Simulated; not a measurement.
A series of calculations on AlH$_{3}$O

Part 1: Relaxation

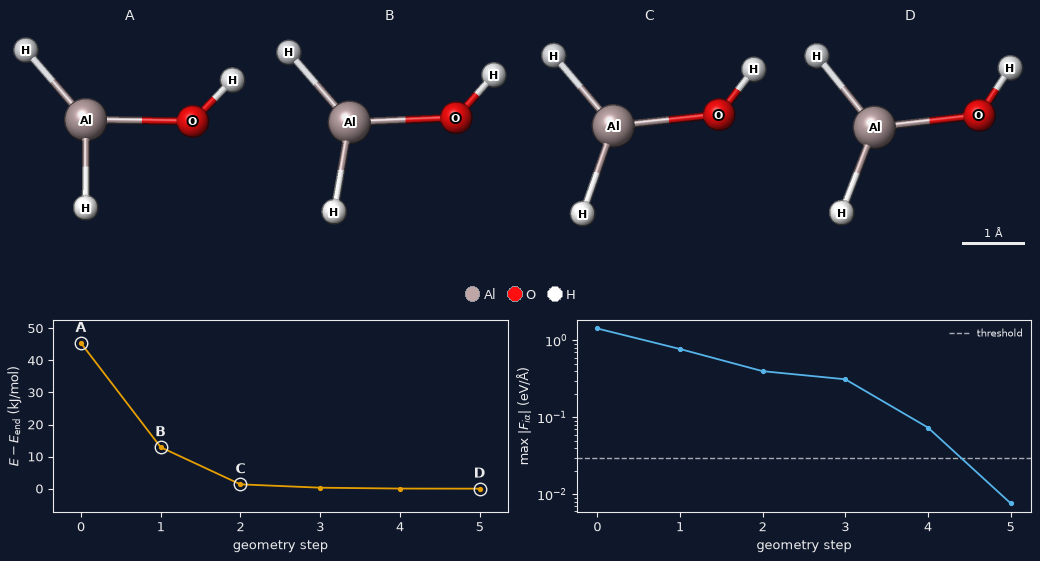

Frames of a relaxation of AlH$_{3}$O, marked on the history of the run. Style: ball-and-stick. Shown at a tilt.

The run was meant to prepare an end point of a later path (reaction) calculation, from a guessed geometry; whether the relaxed structure still is that end point isn't judged here.

All numbers below come from RKS B3LYP-D4/def2-SVP.

The input:
```yaml
crystal:
  periodic: [false, false, false]
  atoms:
    - { symbol: Al, position_ang: [0.304876, -0.004359, -0.054318] }
    - { symbol: O, position_ang: [0.803655, -0.152302, 1.598444] }
    - { symbol: H, position_ang: [0.260016, -0.219894, 2.392742] }
    - { symbol: H, position_ang: [1.79969, 0.098388, -0.423924] }
    - { symbol: H, position_ang: [-1.142136, -0.003233, -0.695544] }
basis:
  gaussian: { orbitals: def2-SVP }
hamiltonian:
  xc: b3lyp
  dispersion: d4
relax:
  f_tol: 0.03
  max_steps: 50
```

Launched with:
```bash
dft run input.yaml --threads 1 --pin off --max-ram 2048MiB --backend cpu --events-out ev --progress --plain --runs-dir out
```

Q: Describe the path.

A: After 5 geometry steps the energy has fallen by 45.4 kJ/mol. Largest force component: 1.4 eV/Å at the start, 0.0077 eV/Å at the end. The atom that moves furthest after the best rigid fit is H4 (0.40 Å). By element the largest moves are H 0.40 Å, Al 0.20 Å, O 0.15 Å. Among the contacts that change: Al1–H4 1.543 → 1.576 Å, Al1–O2 1.733 → 1.706 Å. Bond angles that change, for instance: O2–Al1–H4 87.4° → 115.2°, H4–Al1–H5 142.0° → 124.4°, O2–Al1–H5 130.5° → 120.3°. From step 0 to 1: H4 moves most (0.20 Å), energy −32.5 kJ/mol. From step 1 to 2: H4 moves most (0.19 Å), energy −11.6 kJ/mol. From step 2 to 5: H3 moves most (0.06 Å), energy −1.35 kJ/mol.

```tsv
step	E − E(0), kJ/mol	largest force component, eV/Å
0	0.00	1.4322
1	-32.48	0.7753
2	-44.06	0.3994
3	-45.10	0.3133
4	-45.37	0.0739
5	-45.40	0.0077
```

Part 2: Relaxation

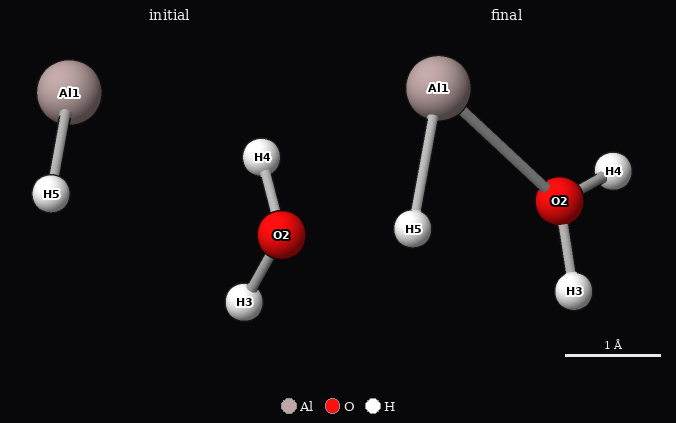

The structure of AlH3O before (left) and after (right) a relaxation, at one scale.

Style: ball-and-stick. Shown from a free direction.

The run was meant to prepare an end point of a later path (reaction) calculation, from a guessed geometry; whether the relaxed structure still is that end point isn't judged here.

These are results of RKS B3LYP-D4/def2-SVP, not measurements.

Input
```yaml
crystal:
  periodic: [false, false, false]
  atoms:
    - { symbol: Al, position_ang: [-0.276458, -0.385949, -1.021434] }
    - { symbol: O, position_ang: [1.21499, 0.310583, 1.447478] }
    - { symbol: H, position_ang: [0.990608, -0.356343, 2.112346] }
    - { symbol: H, position_ang: [1.785813, -0.177798, 0.808762] }
    - { symbol: H, position_ang: [-1.688854, 0.328106, -0.529753] }
basis:
  gaussian: { orbitals: def2-SVP }
hamiltonian:
  xc: b3lyp
  dispersion: d4
relax:
  f_tol: 0.03
  max_steps: 50
```

Launched with:
```bash
dft run input.yaml --threads 1 --pin off --max-ram 2048MiB --backend cpu --events-out ev --progress --plain --runs-dir out
```

**Describe what moved and what it gained.**

Over 9 geometry steps the energy falls by 8.70 kcal/mol. The largest force component goes from 0.82 to 0.0065 eV/Å. O2 moves most after the best rigid fit: 0.73 Å. By element the largest moves are O 0.73 Å, H 0.69 Å, Al 0.33 Å. Some distances before and after: Al1–O2 2.967 → 2.133 Å, Al1–H5 1.657 → 1.677 Å, O2–H4 0.986 → 0.968 Å. New bonds form, among them: Al1–O2 (2.97 → 2.13 Å). Bond angles that change, for instance: H3–O2–H4 103.8° → 109.0°.

Limits of the set-up: the start holds two separate molecules, 2.8 Å apart at their closest, whose relative position is a soft coordinate.

Part 3: Path

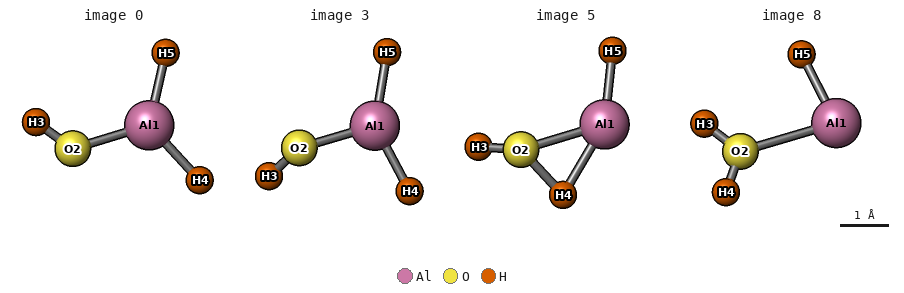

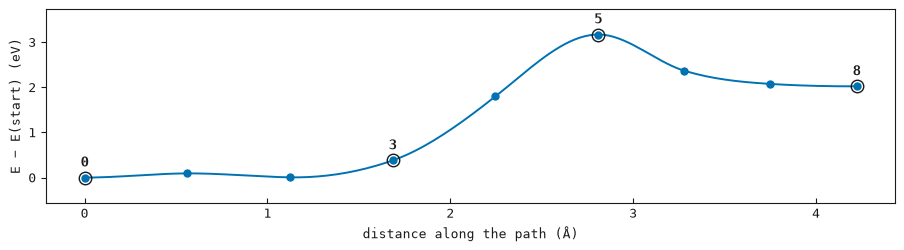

A search for the minimum-energy path of AlH$_{3}$O by the nudged elastic band. Images are numbered from 0 (start) to 8 (end). A ball-and-stick model, seen face on.

All numbers below come from RKS B3LYP-D4/def2-SVP.

Input
```yaml
crystal:
  periodic: [false, false, false]
  atoms:
    - { symbol: Al, position_ang: [0.472235, -0.005255, 0.046964] }
    - { symbol: O, position_ang: [0.720394, -0.152277, 1.728178] }
    - { symbol: H, position_ang: [0.046321, -0.243004, 2.407693] }
    - { symbol: H, position_ang: [1.783723, 0.12908, -0.81704] }
    - { symbol: H, position_ang: [-0.996571, -0.009944, -0.548395] }
basis:
  gaussian: { orbitals: def2-SVP }
hamiltonian:
  xc: b3lyp
  dispersion: d4
neb:
  order_check: false
  images: 7
  f_tol: 0.05
  max_iterations: 60
  final_atoms:
    - { symbol: Al, position_ang: [-0.03399187, 0.05597848, -0.9581908] }
    - { symbol: O, position_ang: [0.97737415, -0.0818748, 0.9145659] }
    - { symbol: H, position_ang: [0.53194798, -0.14812035, 1.77266555] }
    - { symbol: H, position_ang: [1.93288579, -0.02959569, 1.05855931] }
    - { symbol: H, position_ang: [-1.38211405, -0.07778763, 0.02980003] }
  initial_path:
    images:
      - { positions_ang: [[0.472235, -0.005255, 0.046964], [0.720394, -0.152277, 1.728178], [0.046321, -0.243004, 2.407693], [1.783723, 0.12908, -0.81704], [-0.996571, -0.009944, -0.548395]] }
      - { positions_ang: [[0.35457164, -0.00414463, 0.03491945], [0.85752892, -0.11422287, 1.676141], [0.12387449, -0.25018106, 2.27011805], [1.77451249, 0.09350489, -0.55649646], [-1.08438553, -0.00635632, -0.60728204]] }
      - { positions_ang: [[0.23690827, -0.00303427, 0.0228749], [0.99466383, -0.07616873, 1.62410399], [0.20142798, -0.25735812, 2.13254311], [1.76530197, 0.05792977, -0.29595292], [-1.17220006, -0.00276865, -0.66616908]] }
      - { positions_ang: [[0.11924491, -0.0019239, 0.01083035], [1.13179875, -0.0381146, 1.57206699], [0.27898147, -0.26453519, 1.99496816], [1.75609146, 0.02235466, -0.03540938], [-1.26001459, 0.00081903, -0.72505611]] }
      - { positions_ang: [[0.00158155, -0.00081354, -0.00121421], [1.26893367, -6.047e-05, 1.52002998], [0.35653496, -0.27171225, 1.85739321], [1.74688094, -0.01322045, 0.22513416], [-1.34782912, 0.0044067, -0.78394315]] }
      - { positions_ang: [[-0.00731181, 0.01338447, -0.24045835], [1.19604379, -0.02051405, 1.36866396], [0.40038821, -0.24081427, 1.8362113], [1.79338215, -0.01731426, 0.43349045], [-1.35640035, -0.01614188, -0.58050736]] }
      - { positions_ang: [[-0.01620516, 0.02758247, -0.4797025], [1.12315391, -0.04096764, 1.21729794], [0.44424147, -0.2099163, 1.81502938], [1.83988337, -0.02140807, 0.64184674], [-1.36497158, -0.03669047, -0.37707156]] }
      - { positions_ang: [[-0.02509852, 0.04178048, -0.71894665], [1.05026403, -0.06142122, 1.06593192], [0.48809472, -0.17901832, 1.79384747], [1.88638458, -0.02550188, 0.85020303], [-1.37354282, -0.05723905, -0.17363577]] }
      - { positions_ang: [[-0.03399187, 0.05597848, -0.9581908], [0.97737415, -0.0818748, 0.9145659], [0.53194798, -0.14812035, 1.77266555], [1.93288579, -0.02959569, 1.05855931], [-1.38211405, -0.07778763, 0.02980003]] }
```

Command:
```bash
dft run input.yaml --threads 1 --pin off --max-ram 2048MiB --backend cpu --events-out ev --progress --plain --runs-dir out
```

Q: What happens along the path, and what is the barrier?

A: Forward barrier 3.17 eV, backward barrier 1.15 eV, with image 5 at the top; the reaction energy is +2.02 eV. The path has more than one stage, and so few images may leave a stage unresolved. Breaking: Al1–H4 (1.58 → 1.73 at the top → 2.82 Å). Forming: O2–H4 (2.77 → 1.31 at the top → 0.97 Å). The band converged in 13 iterations. The largest component of the band force went from 7.2 to 0.042 eV/Å. The climbing image converged on the top of the path. Its vibrational analysis gives one imaginary mode (1477i cm⁻¹), as a transition state must have.

Cost: 82 s on 1 thread of Arm Neoverse V1, on a shared host, peak memory 0.09 GiB.
